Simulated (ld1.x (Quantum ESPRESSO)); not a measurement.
**Yb: generating and testing a TM potential**

Aim: build the potential from the settings below, then test how well it stands in for the atom: other configurations, scattering, ghost states and the plane-wave cutoff that it needs.

Method: ld1.x (Quantum ESPRESSO) 7.5, LDA (PW92), scalar-relativistic.

**1. Settings**

The settings as typed:

* element: ytterbium (Yb, Z = 70)
* type: norm-conserving Troullier–Martins (Kleinman–Bylander form)
* frozen core: [Kr] 4d10
* valence charge: 24
* reference configuration: 4f14 5s2 5p6 5d0.5 6s1.5 6p0
* partial waves: 5s (bound): rc 1.20 bohr; 5p (bound): rc 1.90 bohr; 5d (bound): rc 3.10 bohr; 4f (bound): rc 1.00 bohr
* occupied shells without a wave: 6s
* local potential: all-electron potential smoothed inside 1.20 bohr (lloc = -2)
* core correction: a·sin(br)/r model core, default radius (core density twice the valence density)

The nodes and maxima of the atom's own shells, from an earlier all-electron run, set the scale for the radii.

All-electron outer shells of the reference configuration (LDA (PW92), scalar-relativistic, ld1.x):

```json
{"shell": "4p", "level (eV)": "-337.40", "outermost node (bohr)": "0.26", "outermost maximum (bohr)": "0.48"}
{"shell": "4d", "level (eV)": "-177.57", "outermost node (bohr)": "0.24", "outermost maximum (bohr)": "0.49"}
{"shell": "5s", "level (eV)": "-54.84", "outermost node (bohr)": "0.58", "outermost maximum (bohr)": "1.07"}
{"shell": "5p", "level (eV)": "-27.35", "outermost node (bohr)": "0.62", "outermost maximum (bohr)": "1.24"}
{"shell": "6s", "level (eV)": "-4.07", "outermost node (bohr)": "1.47", "outermost maximum (bohr)": "3.24"}
{"shell": "4f", "level (eV)": "-3.02", "outermost node (bohr)": "–", "outermost maximum (bohr)": "0.49"}
{"shell": "6p", "level (eV)": "-1.22", "outermost node (bohr)": "1.82", "outermost maximum (bohr)": "4.72"}
{"shell": "5d", "level (eV)": "-0.79", "outermost node (bohr)": "0.70", "outermost maximum (bohr)": "2.17"}
```

**2. The generation run**

Yb.in reads:

```
 &input
   title='Yb', zed=70., rel=1, dft='PW', iswitch=3,
   config='[Xe] 4f14 5d0.5 6s1.5 6p0',
   nld=4, rlderiv=3.35, eminld=-6.0, emaxld=5.0, deld=0.02
 /
 &inputp
   pseudotype=2, tm=.true., lloc=-2, rcloc=1.20,
   nlcc=.true.,
   file_pseudopw='Yb.UPF', file_wfcaegen='ae.wfc', file_wfcncgen='nc.wfc', file_beta='beta', file_chi='chi'
 /
4
5S  1  0   2.00   0.00  1.20  1.20  0.0
5P  2  1   6.00   0.00  1.90  1.90  0.0
5D  3  2   0.50   0.00  3.10  3.10  0.0
4F  4  3  14.00   0.00  1.00  1.00  0.0
 &test
   configts(1)='4f14 5s2 5p6 5d0.5 6s1.5 6p0'
 /
```

On the command line:

```sh
$ ld1.x < Yb.in > Yb.out
```

What the program wrote to Yb.out (without the banner and most projector matrices):

```text
     Program LD1 v.7.5
     --------------------------- All-electron run ----------------------------

     Yb
     scalar relativistic calculation

     atomic number is 70.00
     dft =PW   lsd =0 sic =0 latt =0  beta=0.20 tr2=1.0E-14
     Exchange-correlation= PW
                           (   1   4   0   0   0   0   0)
     mesh =1269 r(mesh) =  99.63413 a.u. xmin = -7.00 dx = 0.01250
     1 Ry =  13.60569312 eV, c = 137.03599908

     n l     nl                  e(Ry)          e(Ha)          e(eV)
     1 0     1S 1( 2.00)     -4497.5102     -2248.7551    -61191.7440
     2 0     2S 1( 2.00)      -762.0598      -381.0299    -10368.3515
     2 1     2P 1( 6.00)      -671.8769      -335.9384     -9141.3506
     3 0     3S 1( 2.00)      -171.7153       -85.8577     -2336.3062
     3 1     3P 1( 6.00)      -144.5347       -72.2674     -1966.4951
     4 0     4S 1( 2.00)       -33.7246       -16.8623      -458.8468
     4 1     4P 1( 6.00)       -24.7984       -12.3992      -337.3989
     3 2     3D 1(10.00)      -111.3872       -55.6936     -1515.5002
     5 0     5S 1( 2.00)        -4.0308        -2.0154       -54.8422
     5 1     5P 1( 6.00)        -2.0101        -1.0051       -27.3494
     4 2     4D 1(10.00)       -13.0511        -6.5255      -177.5686
     4 3     4F 1(14.00)        -0.2220        -0.1110        -3.0207
     5 2     5D 1( 0.50)        -0.0579        -0.0289        -0.7872
     6 0     6S 1( 1.50)        -0.2990        -0.1495        -4.0674
     6 1     6P 1( 0.00)        -0.0894        -0.0447        -1.2164

     final scf error:  2.0E-15 reached in  35 iterations

     Etot =  -28102.227750 Ry,  -14051.113875 Ha, -382350.286838 eV

     Ekin =   30621.506280 Ry,   15310.753140 Ha,  416626.817405 eV
     Encl =  -69198.221605 Ry,  -34599.110803 Ha, -941489.767815 eV
     Eh   =   11042.797886 Ry,    5521.398943 Ha,  150244.919258 eV
     Exc  =    -568.310311 Ry,    -284.155155 Ha,   -7732.255686 eV

     normalization and overlap integrals

     s(1S/1S) =  1.000000  <r> =   0.0197  <r2> =    0.0005  r(max) =   0.0125
     s(2S/2S) =  1.000000  <r> =   0.0834  <r2> =    0.0082  r(max) =   0.0708
     s(2P/2P) =  1.000000  <r> =   0.0742  <r2> =    0.0067  r(max) =   0.0572
     s(3S/3S) =  1.000000  <r> =   0.2169  <r2> =    0.0538  r(max) =   0.1997
     s(3P/3P) =  1.000000  <r> =   0.2164  <r2> =    0.0543  r(max) =   0.1972
     s(4S/4S) =  1.000000  <r> =   0.4881  <r2> =    0.2691  r(max) =   0.4557
     s(4P/4P) =  1.000000  <r> =   0.5185  <r2> =    0.3061  r(max) =   0.4790
     s(3D/3D) =  1.000000  <r> =   0.1962  <r2> =    0.0451  r(max) =   0.1595
     s(5S/5S) =  1.000000  <r> =   1.2080  <r2> =    1.6473  r(max) =   1.0661
     s(5P/5P) =  1.000000  <r> =   1.4542  <r2> =    2.4208  r(max) =   1.2386
     s(4D/4D) =  1.000000  <r> =   0.5603  <r2> =    0.3648  r(max) =   0.4912
     s(4F/4F) =  1.000001  <r> =   0.7924  <r2> =    0.8917  r(max) =   0.4851
     s(5D/5D) =  1.000000  <r> =   3.9165  <r2> =   20.6207  r(max) =   2.1739
     s(6S/6S) =  1.000000  <r> =   3.9049  <r2> =   17.4717  r(max) =   3.2430
     s(6P/6P) =  1.000000  <r> =   5.8725  <r2> =   40.1482  r(max) =   4.7186

     ------------------------ End of All-electron run ------------------------

     --------------------- Generating NC pseudopotential ---------------------

      Generating local potential from pseudized AE potential:
      Matching radius rcloc =   1.2000
      Enforcing V''(0)=0 (lloc=-2)

      Local pseudo, rcloc= 1.193 Estimated cut-off energy=    22.39 Ry

      Computing core charge for nlcc:

       r > 0.60 : true rho core
       r < 0.60 : rho core = a sin(br)/r    a=  92.04  b=   4.15

      Integrated core pseudo-charge :  21.43

      Wfc   5S  rcut= 1.193  Using Troullier-Martins method

      Wfc   5P  rcut= 1.918  Using Troullier-Martins method

      Wfc   5D  rcut= 3.085  Using Troullier-Martins method

      Wfc   4F  rcut= 1.002  Using Troullier-Martins method

     ------------------- End of pseudopotential generation -------------------

     [... the all-electron block is printed once more ...]


     Computing logarithmic derivative in   3.34603
     Computing logarithmic derivative in   3.34603
     Computing the partial wave expansion
     R is outside the sphere for l=    0 j= 0.00
     R is outside the sphere for l=    1 j= 0.00
     R is outside the sphere for l=    2 j= 0.00
     R is outside the sphere for l=    3 j= 0.00

     ---------------------- Testing the pseudopotential ----------------------

     Yb
     scalar relativistic calculation

     atomic number is 70.00   valence charge is 24.00
     dft =PW   lsd =0 sic =0 latt =0  beta=0.20 tr2=1.0E-14
     mesh =1269 r(mesh) =  99.63413 xmin = -7.00 dx = 0.01250

     n l     nl             e AE (Ry)        e PS (Ry)    De AE-PS (Ry)
     4 3     4F   1(14.00)       -0.22202       -0.22197       -0.00004
     1 0     5S   1( 2.00)       -4.03083       -4.03089        0.00006
     2 1     5P   1( 6.00)       -2.01014       -2.01015        0.00000
     3 2     5D   1( 0.50)       -0.05786       -0.05786       -0.00000
     2 0     6S   1( 1.50)       -0.29895       -0.30474        0.00579  !
     3 1     6P   1( 0.00)       -0.08940       -0.09065        0.00125

     eps = 6.7E-15  iter = 16

     Etot =  -28102.227750 Ry,  -14051.113875 Ha, -382350.286838 eV
     Etotps =  -555.261933 Ry,    -277.630967 Ha,   -7554.723466 eV

     Ekin =     597.137139 Ry,     298.568570 Ha,    8124.464672 eV
     Encl =   -1122.608299 Ry,    -561.304149 Ha,  -15273.864011 eV
     Ehrt =     470.500840 Ry,     235.250420 Ha,    6401.490050 eV
     Ecxc =    -132.346212 Ry,     -66.173106 Ha,   -1800.661946 eV
     (Ecc =     -68.464213 Ry,     -34.232107 Ha,    -931.503072 eV)
     Epseu=    -367.945402 Ry,    -183.972701 Ha,   -5006.152231 eV

     ---------------------- End of pseudopotential test ----------------------
```

Run time: 3.6 s. Hardware: 1 thread of Neoverse-V1, shared host. This counts the later configuration tests of the new file too.

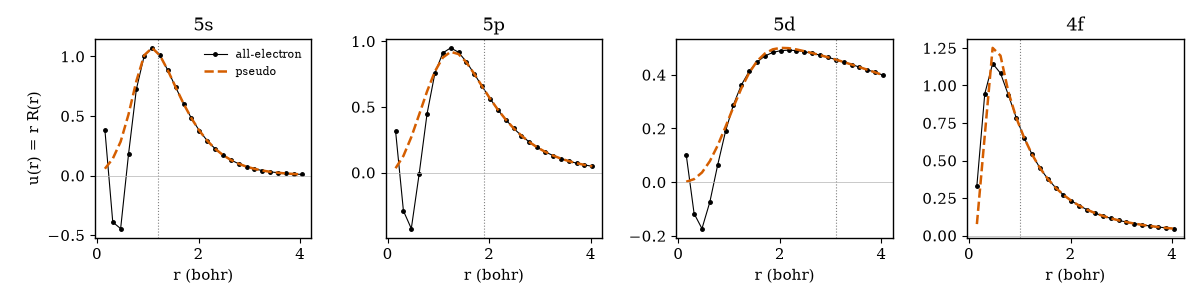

Bound waves of the atom and their pseudo partners (5s, 5p, 5d, 4f), with the matching radii dotted. The curves join 26 sampled radii, too few to resolve the innermost nodes.

(Part 1 of 2 ends here.)
